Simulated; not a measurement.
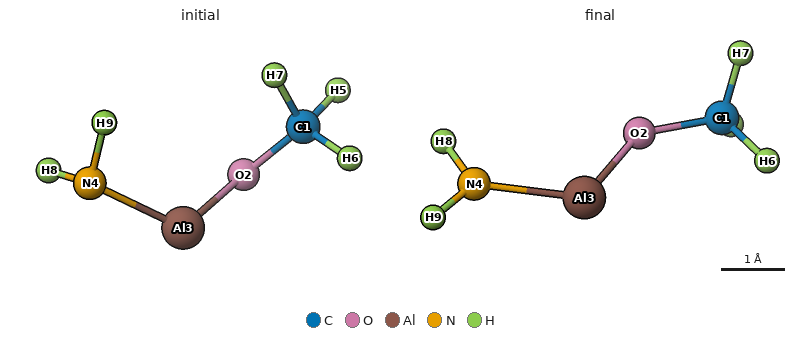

The structure of CH$_{5}$AlNO (multiplicity 2) (coarse preliminary run) before (left) and after (right) a relaxation, at one scale.

Style: ball-and-stick. Shown at a tilt.

The start comes from a force field.

Theory: UKS PBE-D4/def2-SVP.

Input
```yaml
crystal:
  periodic: [false, false, false]
  atoms:
    - {symbol: C, position_ang: [0.822900, 1.158000, -0.609100]}
    - {symbol: O, position_ang: [0.842400, -0.166800, -0.933700]}
    - {symbol: Al, position_ang: [0.542200, -1.165400, 0.589500]}
    - {symbol: N, position_ang: [-1.121900, -1.667300, 1.101800]}
    - {symbol: H, position_ang: [0.939800, 1.778100, -1.568500]}
    - {symbol: H, position_ang: [1.570900, 1.511000, 0.098100]}
    - {symbol: H, position_ang: [-0.204700, 1.477700, -0.225800]}
    - {symbol: H, position_ang: [-1.557900, -2.191700, 0.293400]}
    - {symbol: H, position_ang: [-1.745300, -0.779800, 1.237200]}
basis:
  gaussian: {orbitals: def2-SVP}
magnetization: {spin_polarized: true, initial_magnetization: 1}
hamiltonian: {xc: pbe, dispersion: d4}
relax: {f_tol: 0.03, max_steps: 200}
```

Command:
```bash
dft run in.yaml --threads 4 --pin off --events-out ev --progress --plain --max-ram 10444MiB
```

What changed between the two?

After 18 accepted moves (19 points after the start) the energy has fallen by 91.5 kJ/mol. Largest force component: 2.5 eV/Å at the start, 0.021 eV/Å at the end. The line search rejected the trial step at point 12 of the run, counted from 0. The forces were under the threshold at step 15 (counted from 0), but the run went on from there. The atom that moves furthest after the best rigid fit is H9 (1.91 Å). Largest moves by element: H 1.91 Å, O 1.06 Å, Al 0.75 Å, C 0.35 Å, N 0.30 Å. Among the contacts that change: O2–Al3 1.846 → 1.727 Å, N4–H9 1.093 → 1.022 Å, C1–O2 1.364 → 1.398 Å, C1–H5 1.148 → 1.115 Å. Among the angles between lasting bonds that change: C1–O2–Al3 109.1° → 138.3°, Al3–N4–H8 107.4° → 124.4°, Al3–N4–H9 109.5° → 124.9°. Among other motions, groups turn about O2–Al3 by about 90°, C1–O2 by about 55°. Cost: 20 s on 4 threads of Arm Neoverse V2, with other jobs on the host.
